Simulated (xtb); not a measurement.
## Geometry relaxation of C$_{2}$H$_{6}$BBrSi (part 1 of 3)

- system: C$_{2}$H$_{6}$BBrSi
- method: GFN2-xTB (xtb 6.7.1 later snapshot)

The geometry comes from this level: GFN2-xTB.

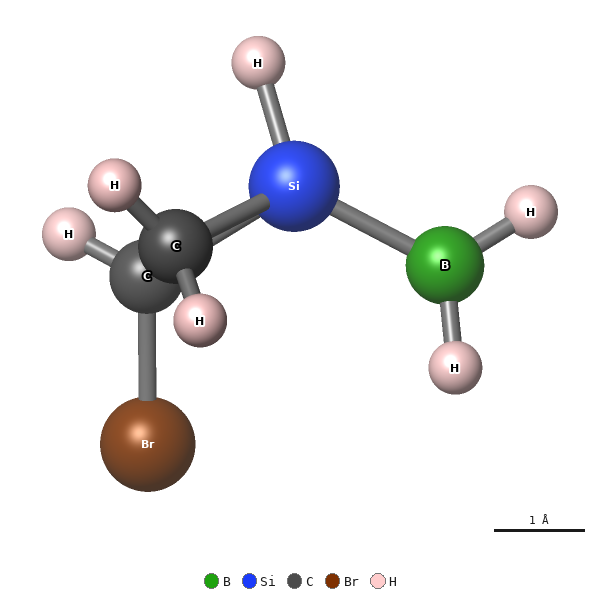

Fig. 1: The starting structure (ball-and-stick view, seen at a tilt).

Summary

```csv
quantity,value
outcome,converged
electrons treated,28
total energy,−14.310559 hartree
dispersion energy,−0.007408 hartree
basis functions,38
HOMO,−9.78 eV
LUMO,−8.16 eV
dipole moment,3.95 D
hardware,"1 thread of Arm Neoverse V1, 24 GiB of memory available, shared host"
peak memory,0.074 GiB
```

The input (start.xyz)
```
11

B     -1.31440     0.50190     1.58753
Si    -0.65349    -0.58422     0.16898
C      1.22168    -0.53773    -0.26111
C      0.39633     0.20591    -1.25619
Br     0.65751     2.12250    -1.37611
H     -0.79606     1.50730     1.88596
H     -2.25615     0.17138     2.19884
H     -1.17581    -1.81872    -0.43176
H      1.86908     0.05682     0.36728
H      1.71680    -1.42643    -0.62694
H      0.33451    -0.19872    -2.25646
```

File detailed.inp
```
$chrg 0
$spin 0
$end
```

Run as:
```bash
xtb start.xyz -I detailed.inp --opt vtight --gfn 2 > out.txt 2> xtb.err
```

The program's output
```
* xtb version 6.7.1
   ID    Z sym.   atoms
    1    5 B      1
    2   14 Si     2
    3    6 C      3, 4
    4   35 Br     5
    5    1 H      6-11

           -------------------------------------------------
          |                Calculation Setup                |
           -------------------------------------------------

          program call               : xtb start.xyz -I detailed.inp --opt vtight --gfn 2
          coordinate file            : start.xyz
          omp threads                :                     1

           -------------------------------------------------
          |                 G F N 2 - x T B                 |
           -------------------------------------------------

      * Hamiltonian:
        H0-scaling (s, p, d)           1.850000    2.230000    2.230000
        zeta-weighting                 0.500000
      * Dispersion:
        s8                             2.700000
        a1                             0.520000
        a2                             5.000000
        s9                             5.000000
      * Repulsion:
        kExp                           1.500000    1.000000
        rExp                           1.000000
      * Coulomb:
        alpha                          2.000000
        third order                    shell-resolved
        anisotropic                    true
        a3                             3.000000
        a5                             4.000000
        cn-shift                       1.200000
        cn-exp                         4.000000
        max-rad                        5.000000

          ...................................................
          :                      SETUP                      :
          :.................................................:
          :  # basis functions                  38          :
          :  # atomic orbitals                  36          :
          :  # shells                           18          :
          :  # electrons                        28          :
          :  max. iterations                   250          :
          :  Hamiltonian                  GFN2-xTB          :
          :  restarted?                      false          :
          :  GBSA solvation                  false          :
          :  PC potential                    false          :
          :  electronic temp.          300.0000000     K    :
          :  accuracy                    1.0000000          :
          :  -> integral cutoff          0.2500000E+02      :
          :  -> integral neglect         0.1000000E-07      :
          :  -> SCF convergence          0.1000000E-05 Eh   :
          :  -> wf. convergence          0.1000000E-03 e    :
          :  Broyden damping             0.4000000          :
          :  net charge                          0          :
          :  unpaired electrons                  0          :
          ...................................................

 iter      E             dE          RMSdq      gap      omega  full diag
   1    -14.2746311 -0.142746E+02  0.941E+00    2.79       0.0  T
   2    -14.0535668  0.221064E+00  0.728E+00    1.09       1.0  T
   3    -14.2029093 -0.149343E+00  0.657E+00    3.23       1.0  T
   4    -14.4121403 -0.209231E+00  0.326E+00    2.68       1.0  T
   5    -14.4272382 -0.150979E-01  0.245E+00    2.43       1.0  T
   6    -14.4397111 -0.124729E-01  0.156E+00    2.09       1.0  T
   7    -14.4481504 -0.843938E-02  0.920E-01    1.80       1.0  T
   8    -14.4510844 -0.293395E-02  0.454E-01    1.64       1.0  T
   9    -14.4507012  0.383228E-03  0.298E-01    1.53       1.0  T
  10    -14.4511934 -0.492201E-03  0.119E-01    1.64       1.0  T
  11    -14.4512546 -0.612827E-04  0.141E-01    1.63       1.0  T
  12    -14.4512634 -0.873920E-05  0.544E-02    1.61       1.0  T
  13    -14.4512580  0.536898E-05  0.420E-02    1.64       1.0  T
  14    -14.4512775 -0.194580E-04  0.105E-02    1.62       2.9  T
  15    -14.4512773  0.138363E-06  0.685E-03    1.63       4.4  T
  16    -14.4512778 -0.438118E-06  0.200E-03    1.63      15.1  T
  17    -14.4512778 -0.100811E-07  0.832E-04    1.63      36.2  T
  18    -14.4512778 -0.164166E-08  0.450E-04    1.63      67.1  T

   *** convergence criteria satisfied after 18 iterations ***

         #    Occupation            Energy/Eh            Energy/eV
      -------------------------------------------------------------
         1        2.0000           -0.8230357             -22.3959
       ...           ...                  ...                  ...
         8        2.0000           -0.4572479             -12.4423
         9        2.0000           -0.4515301             -12.2868
        10        2.0000           -0.4375040             -11.9051
        11        2.0000           -0.4133454             -11.2477
        12        2.0000           -0.3994482             -10.8695
        13        2.0000           -0.3891271             -10.5887
        14        2.0000           -0.3594699              -9.7817 (HOMO)
        15                         -0.2997070              -8.1554 (LUMO)
        16                         -0.2099130              -5.7120
        17                         -0.1866987              -5.0803
        18                         -0.1801706              -4.9027
        19                         -0.1314664              -3.5774
       ...                                ...                  ...
        36                          0.8611424              23.4329
      -------------------------------------------------------------
                  HL-Gap            0.0597628 Eh            1.6262 eV
             Fermi-level           -0.3295885 Eh           -8.9686 eV

 SCC (total)                   0 d,  0 h,  0 min,  0.008 sec
 SCC setup                      ...        0 min,  0.000 sec (  0.990%)
 Dispersion                     ...        0 min,  0.000 sec (  0.553%)
 classical contributions        ...        0 min,  0.000 sec (  0.122%)
 integral evaluation            ...        0 min,  0.001 sec ( 11.078%)
 iterations                     ...        0 min,  0.005 sec ( 65.717%)
 molecular gradient             ...        0 min,  0.002 sec ( 20.565%)
 printout                       ...        0 min,  0.000 sec (  0.818%)

         :::::::::::::::::::::::::::::::::::::::::::::::::::::
         ::                     SUMMARY                     ::
         :::::::::::::::::::::::::::::::::::::::::::::::::::::
         :: total energy             -14.310558911805 Eh    ::
         :: gradient norm              0.000204618255 Eh/a0 ::
         :: HOMO-LUMO gap              1.626229833999 eV    ::
         ::.................................................::
         :: SCC energy               -14.451265084556 Eh    ::
         :: -> isotropic ES            0.035612594004 Eh    ::
         :: -> anisotropic ES          0.001137540522 Eh    ::
         :: -> anisotropic XC         -0.001321024425 Eh    ::
         :: -> dispersion             -0.007407426525 Eh    ::
         :: repulsion energy           0.140706172751 Eh    ::
         :: add. restraining           0.000000000000 Eh    ::
         :: total charge              -0.000000000000 e     ::
         :::::::::::::::::::::::::::::::::::::::::::::::::::::

      -----------------------------------------------------------
     |                   =====================                   |
     |                        A N C O P T                        |
     |                   =====================                   |
     |               Approximate Normal Coordinate               |
     |                Rational Function Optimizer                |
      -----------------------------------------------------------

          ...................................................
          :                      SETUP                      :
          :.................................................:
          :   optimization level         verytight          :
          :   max. optcycles                   220          :
          :   ANC micro-cycles                  20          :
          :   degrees of freedom                27          :
          :.................................................:
          :   RF solver                   davidson          :
          :   write xtbopt.log                true          :
          :   linear?                        false          :
          :   energy convergence         0.1000000E-06 Eh   :
          :   grad. convergence          0.2000000E-03 Eh/α :
          :   maximum RF displ.          1.0000000          :
          :   Hlow (freq-cutoff)         0.1000000E-01      :
          :   Hmax (freq-cutoff)         5.0000000          :
          :   S6 in model hess.         20.0000000          :
          ...................................................

generating ANC from exact Hessian ...
Using Lindh-Hessian (1995)
 Shifting diagonal of input Hessian by    8.3727732692512099E-003
 Lowest  eigenvalues of input Hessian
    0.000000    0.000000    0.000000    0.000000    0.000000    0.000000
    0.010000    0.010677    0.012897    0.015132    0.018846    0.023618
    0.026725    0.031106    0.037343    0.039465    0.057858    0.066183
 Highest eigenvalues
    0.750330    0.858340    0.891455    0.977568    1.183328    1.409443

........................................................................
.............................. CYCLE    1 ..............................
........................................................................

 iter      E             dE          RMSdq      gap      omega  full diag
   1    -14.4512778 -0.144513E+02  0.168E-04    1.63       0.0  T
   2    -14.4512778  0.168344E-09  0.193E-04    1.63     156.6  T
   3    -14.4512778 -0.350237E-09  0.874E-05    1.63     345.1  T
     SCC iter.                  ...        0 min,  0.001 sec
     gradient                   ...        0 min,  0.002 sec
 * total energy  :   -14.3105589 Eh     change       -0.1412369E-08 Eh
   gradient norm :     0.0002038 Eh/α   predicted     0.0000000E+00 (-100.00%)
   displ. norm   :     0.0065424 α      lambda       -0.4000734E-06
   maximum displ.:     0.0029199 α      in ANC's #6, #1, #3, ...

........................................................................
.............................. CYCLE    2 ..............................
........................................................................

 iter      E             dE          RMSdq      gap      omega  full diag
   1    -14.4513264 -0.144513E+02  0.158E-02    1.63       0.0  T
   2    -14.4513264  0.193934E-07  0.979E-03    1.63       3.1  T
   3    -14.4513256  0.785412E-06  0.841E-03    1.62       3.6  T
   4    -14.4513264 -0.844517E-06  0.123E-03    1.63      24.6  T
   5    -14.4513264 -0.311264E-09  0.579E-04    1.63      52.1  T
   6    -14.4513264 -0.747702E-09  0.294E-04    1.63     102.5  T
     SCC iter.                  ...        0 min,  0.002 sec
     gradient                   ...        0 min,  0.002 sec
 * total energy  :   -14.3105589 Eh     change        0.2810859E-07 Eh
   gradient norm :     0.0002031 Eh/α   predicted    -0.2012156E-06 (-815.85%)
   displ. norm   :     0.0046684 α      lambda       -0.4348428E-06
   maximum displ.:     0.0027802 α      in ANC's #6, #5, #1, ...

........................................................................
.............................. CYCLE    3 ..............................
........................................................................

 iter      E             dE          RMSdq      gap      omega  full diag
   1    -14.4513520 -0.144514E+02  0.185E-02    1.63       0.0  T
   2    -14.4513520 -0.106456E-07  0.115E-02    1.63       2.6  T
   3    -14.4513519  0.114097E-06  0.404E-03    1.63       7.5  T
   4    -14.4513520 -0.120737E-06  0.150E-03    1.63      20.1  T
   5    -14.4513520 -0.352293E-08  0.104E-03    1.63      28.9  T
   6    -14.4513520 -0.571378E-09  0.372E-04    1.63      81.0  T
   7    -14.4513520 -0.413225E-09  0.187E-04    1.63     161.4  T
     SCC iter.                  ...        0 min,  0.002 sec
     gradient                   ...        0 min,  0.002 sec
 * total energy  :   -14.3105589 Eh     change       -0.4767928E-07 Eh
   gradient norm :     0.0002204 Eh/α   predicted    -0.2166822E-06 ( 354.46%)
   displ. norm   :     0.0055499 α      lambda       -0.4702053E-06
   maximum displ.:     0.0039771 α      in ANC's #5, #3, #1, ...

........................................................................
.............................. CYCLE    4 ..............................
........................................................................

 iter      E             dE          RMSdq      gap      omega  full diag
   1    -14.4513303 -0.144513E+02  0.132E-02    1.63       0.0  T
   2    -14.4513303  0.201089E-07  0.798E-03    1.63       3.8  T
   3    -14.4513297  0.552653E-06  0.739E-03    1.63       4.1  T
   4    -14.4513303 -0.610498E-06  0.124E-03    1.63      24.3  T
   5    -14.4513303 -0.257177E-08  0.675E-04    1.63      44.6  T
   6    -14.4513303 -0.565333E-09  0.430E-04    1.63      70.0  T
     SCC iter.                  ...        0 min,  0.002 sec
     gradient                   ...        0 min,  0.002 sec
 * total energy  :   -14.3105590 Eh     change       -0.1103741E-06 Eh
   gradient norm :     0.0001400 Eh/α   predicted    -0.2345200E-06 ( 112.48%)
   displ. norm   :     0.0032640 α      lambda       -0.2120753E-06
   maximum displ.:     0.0020730 α      in ANC's #5, #3, #6, ...

........................................................................
.............................. CYCLE    5 ..............................
........................................................................

 iter      E             dE          RMSdq      gap      omega  full diag
   1    -14.4513185 -0.144513E+02  0.446E-03    1.63       0.0  T
   2    -14.4513185  0.154892E-08  0.261E-03    1.63      11.6  T
   3    -14.4513185  0.509321E-07  0.227E-03    1.63      13.3  T
   4    -14.4513186 -0.571880E-07  0.544E-04    1.63      55.4  T
   5    -14.4513186 -0.650735E-09  0.331E-04    1.63      91.2  T
     SCC iter.                  ...        0 min,  0.002 sec
     gradient                   ...        0 min,  0.002 sec
 * total energy  :   -14.3105592 Eh     change       -0.1465716E-06 Eh
   gradient norm :     0.0000337 Eh/α   predicted    -0.1046634E-06 ( -28.59%)
   displ. norm   :     0.0012546 α      lambda       -0.1319068E-07
   maximum displ.:     0.0010900 α      in ANC's #1, #6, #5, ...

........................................................................
.............................. CYCLE    6 ..............................
........................................................................

 iter      E             dE          RMSdq      gap      omega  full diag
   1    -14.4513263 -0.144513E+02  0.391E-03    1.63       0.0  T
   2    -14.4513263 -0.181879E-09  0.239E-03    1.63      12.6  T
   3    -14.4513263  0.428097E-09  0.373E-04    1.63      80.7  T
   4    -14.4513263 -0.509969E-09  0.184E-04    1.63     164.2  T
     SCC iter.                  ...        0 min,  0.001 sec
     gradient                   ...        0 min,  0.002 sec
 * total energy  :   -14.3105592 Eh     change       -0.1160551E-07 Eh
   gradient norm :     0.0000170 Eh/α   predicted    -0.6531374E-08 ( -43.72%)
   displ. norm   :     0.0009536 α      lambda       -0.1229248E-08
   maximum displ.:     0.0008581 α      in ANC's #1, #2, #5, ...

   *** GEOMETRY OPTIMIZATION CONVERGED AFTER 6 ITERATIONS ***

------------------------------------------------------------------------
 total energy gain   :        -0.0000003 Eh       -0.0002 kcal/mol
 total RMSD          :         0.0029165 a0        0.0015 Å
 total power (kW/mol):        -0.0001267 (step)   -0.0266 (real)
------------------------------------------------------------------------
```

Run time: the xtb run behind this (11 atoms in its input) needed 0.06 s on one thread of Arm Neoverse V1. The machine was shared, so the time is rough.
